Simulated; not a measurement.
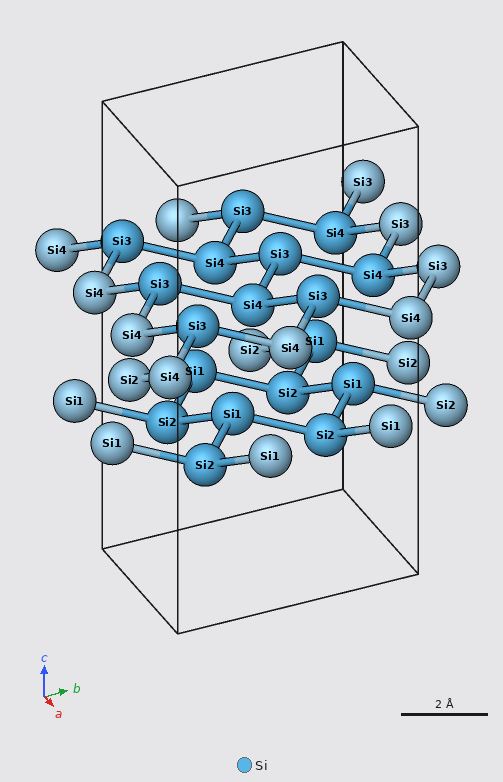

*The input geometry (ball-and-stick view of the 2 × 2 repeat of the cell, with the vacuum cut short, seen slightly off an axis; neighbours outside the cell are drawn fainter; atoms are numbered from 1 in the order of the input). An atom can appear more than once, as a periodic image.*

Run report: Si, geometry relaxation (part 1 of 2)

- system: Si (slab, 4 atoms in the cell)
- method: DFT PBE+D3(BJ), scalar-relativistic, plane waves, PAW, PAW set soft_1, no spin polarisation

The input holds or restrains some coordinates. Forces given for the steps count only the free coordinates. Figures and captions count atoms from 1; the log counts them from 0 in places.

What the program printed
```
Engine: dft, x86_64-unknown-linux-gnu
Pseudopotentials: kind: paw
Pseudopotential: Si, paw, valence charge 4, recommended cutoff 420 eV (normal), [file]
Functional definition: PBE
  parameter kappa = 0.804
  parameter beta = 0.06672455060314922
  exchange = pbe_x(kappa = kappa, mu = beta*pi^2/3)
  correlation = pbe_c(beta = beta)
Crystal: 4 atoms, lattice volume = 236.424 Å³
Basis set: ecut = 420 eV, 4633 PW (Γ), exchange–correlation on 54×54×250 points (8 copies of the dense FFT grid, shifted against one another)
Bands: 12, of which v1, the nominal top of the filled ones, is band 8 counted from 1 (7 counted from 0)
Symmetry: 1 space group operations
Space group: P1 (ITA 1), of the structure as read, at distance tolerance 6.2e-5 Å
k-points: 41 of 81 (time reversal used)
Non-local potential: Si, projectors of the file, l = 0: 2, l = 1: 2, l = 2: 1
PAW form: soft (Blöchl's): semilocal exchange-correlation on the pseudo side does not see the compensation charge
PAW one-centre angular grid: Si, 110 points (default); XC on 64 Gauss nodes
Initial density: superposition of atomic densities (neutral atoms: chi_scale 0, normalization atom)
Initial wavefunctions: pseudopotential atomic-orbital guess
Functional: x = pbe(κ = 0.804, μ = 0.2195149727645171), c = pbe(β = 0.06672455060314922)
SCF iter   1: F=—  HF=-2542.647627 eV  |F-HF|=—  |Δ(HF+E_count)|=         —  Δρ=2.50e-2  dr2=1.73e0  ethr=3.10e-3  p=-0.000 e·Å  D=-1.95e-9 V/Å  ΔV_dip=0.00 eV  dr2_dipole=7.05e-8  V_vac-E_F(+/−)=6.10/6.10 eV  ⟨swp⟩=9.0  Hψ=4666  notcnv=0
efield: sawtooth ramp at fractional position 0.8274 (placed from the atoms, in the widest stretch of the axis that holds none; the zero of the levels goes with the place), width 0.0400; the density the first Hamiltonian is built on has a dipole p = -0.000 e·Å; the dipole correction subtracts the counter field D = -1.95e-9 V/Å, which shifts the + side's vacuum level by +0.00 eV against the − side's; the planar-averaged density in the ramp window peaks in size at 1.3e-8 e/Å³
preconditioner: auto → LDOS  [metal: Δε(μ)=0.089 eV  Ē_g=7.374 eV  σ=0.100 eV  W_gap=0.45  n_scr=10 (ndim 8)  ℏωp=9.7 eV  f_vac=0.532  D(μ)=0.78/eV (n_scr^D=4)  β→1.0]
SCF iter   2: F=—  HF=-2542.238406 eV  |F-HF|=—  |Δ(HF+E_count)|=   4.09e-1  Δρ=6.44e-3  dr2=2.20e-1  ethr=3.10e-3  p=-0.000 e·Å  D=-5.97e-5 V/Å  ΔV_dip=0.00 eV  dr2_dipole=8.06e-8  V_vac-E_F(+/−)=4.50/4.49 eV  ⟨swp⟩=3.1  Hψ=1498  notcnv=0
SCF iter   3: F=—  HF=-2542.187341 eV  |F-HF|=—  |Δ(HF+E_count)|=   5.11e-2  Δρ=1.21e-3  dr2=1.90e-2  ethr=1.38e-3  p=-0.000 e·Å  D=-5.04e-5 V/Å  ΔV_dip=0.00 eV  dr2_dipole=3.13e-8  V_vac-E_F(+/−)=4.91/4.91 eV  ⟨swp⟩=3.7  Hψ=1248  notcnv=0
SCF iter   4: F=—  HF=-2542.183970 eV  |F-HF|=—  |Δ(HF+E_count)|=   3.37e-3  Δρ=4.33e-4  dr2=1.56e-3  ethr=1.19e-4  p=-0.000 e·Å  D=-3.74e-5 V/Å  ΔV_dip=0.00 eV  dr2_dipole=7.56e-8  V_vac-E_F(+/−)=4.81/4.80 eV  ⟨swp⟩=1.9  Hψ=764  notcnv=0
SCF iter   5: F=—  HF=-2542.183585 eV  |F-HF|=—  |Δ(HF+E_count)|=   3.85e-4  Δρ=1.02e-4  dr2=4.85e-5  ethr=9.74e-6  p=-0.000 e·Å  D=-1.26e-5 V/Å  ΔV_dip=0.00 eV  dr2_dipole=1.32e-8  V_vac-E_F(+/−)=4.80/4.80 eV  ⟨swp⟩=2.5  Hψ=843  notcnv=0
SCF iter   6: F=—  HF=-2542.183560 eV  |F-HF|=—  |Δ(HF+E_count)|=   2.50e-5  Δρ=2.94e-5  dr2=3.01e-6  ethr=3.03e-7  p=-0.000 e·Å  D=-3.34e-5 V/Å  ΔV_dip=0.00 eV  dr2_dipole=1.49e-7  V_vac-E_F(+/−)=4.79/4.79 eV  ⟨swp⟩=2.6  Hψ=841  notcnv=0
SCF iter   7: F=—  HF=-2542.183561 eV  |F-HF|=—  |Δ(HF+E_count)|=   7.89e-7  Δρ=6.86e-6  dr2=5.07e-7  ethr=1.41e-9  p=0.000 e·Å  D=9.67e-6 V/Å  ΔV_dip=-0.00 eV  dr2_dipole=1.93e-7  V_vac-E_F(+/−)=4.79/4.79 eV  ⟨swp⟩=9.9  Hψ=3732  notcnv=0
SCF iter   8: F=-2542.183561 eV  HF=-2542.183561 eV  |F-HF|=2.48e-7  |Δ(HF+E_count)|=   6.28e-8  Δρ=3.16e-6  dr2=1.97e-7  ethr=1.41e-9  p=-0.000 e·Å  D=-2.74e-5 V/Å  ΔV_dip=0.00 eV  dr2_dipole=8.52e-8  V_vac-E_F(+/−)=4.79/4.79 eV  ⟨swp⟩=4.8  Hψ=1806  notcnv=0
SCF 1 converged in 8 iterations: F = -2542.183561 eV  dr2 = 1.97e-7
  greatest PAW one-centre occupation: 0.653 electrons in one spin orbital (limit 2), on the Si atom at site 2 (counted from 0), in its partial waves of l = 0
relax step   1: F+E_penalty+E_count = -2542.18356060 eV  Δ(F+E_penalty+E_count) = +0.000e0 eV  max|allowed force component| = 1.702e-1 eV/Å  Δτ_max = 0.0000 Å  (8 SCF iters, dr2 threshold 2.25e-7 eV, accepted)
Initial density: handed on by an earlier stage of this run
Initial wavefunctions: those handed on with the density
iter 1 solved again at ethr=7.87e-5 eV; its pass at ethr=3.10e-3 eV (dr2=1.26e-2 eV) is discarded
SCF iter   1: F=—  HF=-2542.191558 eV  |F-HF|=—  |Δ(HF+E_count)|=         —  Δρ=1.39e-3  dr2=1.22e-2  ethr=7.87e-5  p=-0.000 e·Å  D=-2.74e-5 V/Å  ΔV_dip=0.00 eV  dr2_dipole=1.68e-3  V_vac-E_F(+/−)=4.78/4.78 eV  ⟨swp⟩=1.1  Hψ=2630  notcnv=0
efield: sawtooth ramp at fractional position 0.8274 (handed on by an earlier solve), width 0.0400; the density the first Hamiltonian is built on has a dipole p = -0.000 e·Å; the dipole correction subtracts the counter field D = -2.74e-5 V/Å, which shifts the + side's vacuum level by +0.00 eV against the − side's; the planar-averaged density in the ramp window peaks in size at 3.3e-7 e/Å³
preconditioner: auto → LDOS  [metal: Δε(μ)=0.082 eV  Ē_g=7.209 eV  σ=0.100 eV  W_gap=0.42  n_scr=10 (ndim 8)  ℏωp=9.7 eV  f_vac=0.553  D(μ)=0.76/eV (n_scr^D=4)  β→1.0]
SCF iter   2: F=—  HF=-2542.192081 eV  |F-HF|=—  |Δ(HF+E_count)|=   5.23e-4  Δρ=9.87e-4  dr2=2.01e-2  ethr=7.64e-5  p=0.006 e·Å  D=4.30e-3 V/Å  ΔV_dip=-0.08 eV  dr2_dipole=6.07e-3  V_vac-E_F(+/−)=4.72/4.80 eV  ⟨swp⟩=2.8  Hψ=833  notcnv=0
SCF iter   3: F=—  HF=-2542.189798 eV  |F-HF|=—  |Δ(HF+E_count)|=   2.28e-3  Δρ=2.03e-4  dr2=7.64e-4  ethr=7.64e-5  p=-0.001 e·Å  D=-5.14e-4 V/Å  ΔV_dip=0.01 eV  dr2_dipole=3.12e-4  V_vac-E_F(+/−)=4.79/4.78 eV  ⟨swp⟩=2.1  Hψ=647  notcnv=0
SCF iter   4: F=—  HF=-2542.189772 eV  |F-HF|=—  |Δ(HF+E_count)|=   2.59e-5  Δρ=7.61e-5  dr2=5.58e-5  ethr=4.78e-6  p=0.000 e·Å  D=2.57e-4 V/Å  ΔV_dip=-0.00 eV  dr2_dipole=8.32e-6  V_vac-E_F(+/−)=4.79/4.79 eV  ⟨swp⟩=1.6  Hψ=553  notcnv=0
SCF iter   5: F=—  HF=-2542.189765 eV  |F-HF|=—  |Δ(HF+E_count)|=   6.87e-6  Δρ=2.08e-5  dr2=2.03e-6  ethr=3.49e-7  p=0.000 e·Å  D=3.68e-5 V/Å  ΔV_dip=-0.00 eV  dr2_dipole=3.03e-7  V_vac-E_F(+/−)=4.79/4.79 eV  ⟨swp⟩=2.3  Hψ=763  notcnv=0
SCF iter   6: F=-2542.189765 eV  HF=-2542.189765 eV  |F-HF|=4.06e-8  |Δ(HF+E_count)|=   6.71e-8  Δρ=4.96e-6  dr2=1.31e-7  ethr=1.13e-8  p=0.000 e·Å  D=4.18e-5 V/Å  ΔV_dip=-0.00 eV  dr2_dipole=2.90e-8  V_vac-E_F(+/−)=4.79/4.79 eV  ⟨swp⟩=8.0  Hψ=3102  notcnv=0
SCF 2 converged in 6 iterations: F = -2542.189765 eV  dr2 = 1.31e-7
  greatest PAW one-centre occupation: 0.654 electrons in one spin orbital (limit 2), on the Si atom at site 1 (counted from 0), in its partial waves of l = 0
relax step   2: F+E_penalty+E_count = -2542.18976495 eV  Δ(F+E_penalty+E_count) = -6.204e-3 eV  max|allowed force component| = 1.310e-1 eV/Å  Δτ_max = 0.0457 Å  (6 SCF iters, dr2 threshold 1.81e-6 eV, accepted)
SCF iter   1: F=—  HF=-2542.194234 eV  |F-HF|=—  |Δ(HF+E_count)|=         —  Δρ=1.29e-3  dr2=1.09e-2  ethr=5.21e-4  p=0.000 e·Å  D=4.18e-5 V/Å  ΔV_dip=-0.00 eV  dr2_dipole=6.84e-4  V_vac-E_F(+/−)=4.79/4.79 eV  ⟨swp⟩=3.5  Hψ=1920  notcnv=0
efield: sawtooth ramp at fractional position 0.8274 (handed on by an earlier solve), width 0.0400; the density the first Hamiltonian is built on has a dipole p = 0.000 e·Å; the dipole correction subtracts the counter field D = 4.18e-5 V/Å, which shifts the + side's vacuum level by -0.00 eV against the − side's; the planar-averaged density in the ramp window peaks in size at 3.3e-7 e/Å³
preconditioner: auto → LDOS  [insulator: Δε(μ)=0.144 eV  Ē_g=7.218 eV  σ=0.100 eV  W_gap=0.56  n_scr=10 (ndim 8)  ℏωp=9.7 eV  f_vac=0.555  D(μ)=0.90/eV (n_scr^D=4)  ε∞_Penn≈2.8  β→1.0]
SCF iter   2: F=—  HF=-2542.194043 eV  |F-HF|=—  |Δ(HF+E_count)|=   1.91e-4  Δρ=8.36e-4  dr2=1.08e-2  ethr=6.83e-5  p=0.003 e·Å  D=2.22e-3 V/Å  ΔV_dip=-0.04 eV  dr2_dipole=1.74e-3  V_vac-E_F(+/−)=4.74/4.78 eV  ⟨swp⟩=2.7  Hψ=1093  notcnv=0
SCF iter   3: F=—  HF=-2542.192362 eV  |F-HF|=—  |Δ(HF+E_count)|=   1.68e-3  Δρ=1.16e-4  dr2=9.97e-5  ethr=6.74e-5  p=-0.000 e·Å  D=-5.40e-5 V/Å  ΔV_dip=0.00 eV  dr2_dipole=3.06e-5  V_vac-E_F(+/−)=4.78/4.78 eV  ⟨swp⟩=2.2  Hψ=664  notcnv=0
SCF iter   4: F=—  HF=-2542.192370 eV  |F-HF|=—  |Δ(HF+E_count)|=   8.18e-6  Δρ=4.71e-5  dr2=2.12e-5  ethr=6.23e-7  p=0.000 e·Å  D=1.55e-4 V/Å  ΔV_dip=-0.00 eV  dr2_dipole=4.51e-6  V_vac-E_F(+/−)=4.78/4.79 eV  ⟨swp⟩=2.8  Hψ=887  notcnv=0
iter 5 did not close the SCF: its close was put off until two iterations running show no level that it waits for move by more than its bar (scf_convergence_deferred on its scf_iter line)
SCF iter   5: F=-2542.192367 eV  HF=-2542.192368 eV  |F-HF|=8.95e-7  |Δ(HF+E_count)|=   2.34e-6  Δρ=1.07e-5  dr2=9.98e-7  ethr=6.71e-9  p=-0.000 e·Å  D=-2.88e-7 V/Å  ΔV_dip=0.00 eV  dr2_dipole=3.30e-7  V_vac-E_F(+/−)=4.78/4.78 eV  ⟨swp⟩=7.6  Hψ=3543  notcnv=0
SCF iter   6: F=-2542.192368 eV  HF=-2542.192368 eV  |F-HF|=2.71e-8  |Δ(HF+E_count)|=   1.40e-7  Δρ=2.35e-6  dr2=1.82e-8  ethr=6.24e-9  p=0.000 e·Å  D=1.37e-5 V/Å  ΔV_dip=-0.00 eV  dr2_dipole=1.24e-9  V_vac-E_F(+/−)=4.78/4.78 eV  ⟨swp⟩=3.5  Hψ=1868  notcnv=0
SCF 3 converged in 6 iterations: F = -2542.192368 eV  dr2 = 1.82e-8
  greatest PAW one-centre occupation: 0.655 electrons in one spin orbital (limit 2), on the Si atom at site 1 (counted from 0), in its partial waves of l = 0
relax step   3: F+E_penalty+E_count = -2542.19236784 eV  Δ(F+E_penalty+E_count) = -2.603e-3 eV  max|allowed force component| = 2.679e-2 eV/Å  Δτ_max = 0.0427 Å  (6 SCF iters, dr2 threshold 1.07e-6 eV, accepted)
```

Cost: the PBE+D3(BJ) relaxation behind this (4 atoms in its input) took 54 s (wall time) on one thread of Intel Xeon Platinum 8375C (Ice Lake), with a peak memory of 0.52 GiB. Command: `dft run input.yaml --threads 1 --pin off --max-ram 3072MiB --backend cpu --events-out ev --progress --plain --runs-dir out`. The host was shared, and the program was a development build.
